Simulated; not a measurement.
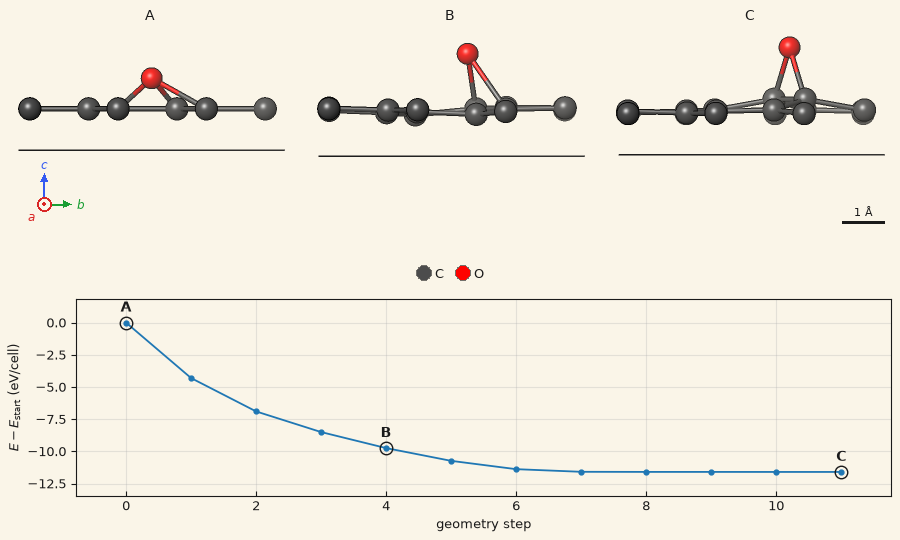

Frames of a relaxation of a slab of composition C₁₈O, marked on the history of the run. A ball-and-stick model of the cell of the calculation, outlined in the plane, without the vacuum (origin shifted), seen along the a axis.

It is O on graphene monolayer, set down by a guess. The run prepares the start of a later molecular dynamics calculation, from a guessed geometry.

These are results of an electronic-structure code, DFT PBE, scalar-relativistic, plane waves, PAW, not measurements. (plane-wave cutoff 420 eV; k-point mesh 2 × 2 × 1; occupations fermi dirac; smearing width 0.02 eV; collinear spin; atoms relaxed in a fixed cell; force threshold 0.08 eV/Å; at most 25 steps)

**What happens along the run?**

The largest move relative to the structure's centre is that of the O atom, 1.27 Å at 54° to the normal (+c side). By element the largest moves are O 1.27 Å, C 0.24 Å. The lattice vectors keep their values. Some distances before and after: C–O 1.700 → 2.991 Å, C–O 1.753 → 2.991 Å, C–O 1.555 → 2.442 Å, C–O 1.669 → 2.443 Å. Bond angles that change, for instance: C–C–O 65.3° → 113.2°, C–C–O 69.0° → 113.3°, C–C–O 150.4° → 113.2°. Over 11 geometry steps the energy falls by 11.599 eV per cell of the calculation. Largest force component: 20 eV/Å at the start, 0.045 eV/Å at the end. The program noted that the starting moments weren't kept. From step 0 to 4: the O atom moves most (0.74 Å), energy −9.746 eV per cell of the calculation. From step 4 to 11: the O atom moves most (0.60 Å), energy −1.853 eV per cell of the calculation.

```json
{"step": "0", "E − E(0), meV/atom": "0.00", "largest force component, eV/Å": "19.7797"}
{"step": "1", "E − E(0), meV/atom": "-226.62", "largest force component, eV/Å": "12.6761"}
{"step": "2", "E − E(0), meV/atom": "-363.01", "largest force component, eV/Å": "7.1534"}
{"step": "3", "E − E(0), meV/atom": "-447.39", "largest force component, eV/Å": "3.6179"}
{"step": "4", "E − E(0), meV/atom": "-512.93", "largest force component, eV/Å": "3.7452"}
{"step": "5", "E − E(0), meV/atom": "-565.09", "largest force component, eV/Å": "2.3945"}
{"step": "6", "E − E(0), meV/atom": "-599.10", "largest force component, eV/Å": "1.1681"}
{"step": "7", "E − E(0), meV/atom": "-609.87", "largest force component, eV/Å": "0.2924"}
{"step": "8", "E − E(0), meV/atom": "-610.30", "largest force component, eV/Å": "0.1854"}
{"step": "9", "E − E(0), meV/atom": "-610.32", "largest force component, eV/Å": "0.2315"}
{"step": "10", "E − E(0), meV/atom": "-610.44", "largest force component, eV/Å": "0.0806"}
{"step": "11", "E − E(0), meV/atom": "-610.45", "largest force component, eV/Å": "0.0445"}
```

Limits of the set-up: the program's low-accuracy preset was used; the periodic images lie only 7.4 Å apart, so the values are limited by the cell's size.

Cost: the PBE relaxation behind this (19 atoms in its input) took 6.4 min of wall time on one thread of Arm Neoverse V2. The command was `dft run input.yaml --threads 1 --pin off --max-ram 3072MiB --backend cpu --events-out ev --progress --plain --runs-dir out`. The host was shared, so the time is rough. The program was a development build.
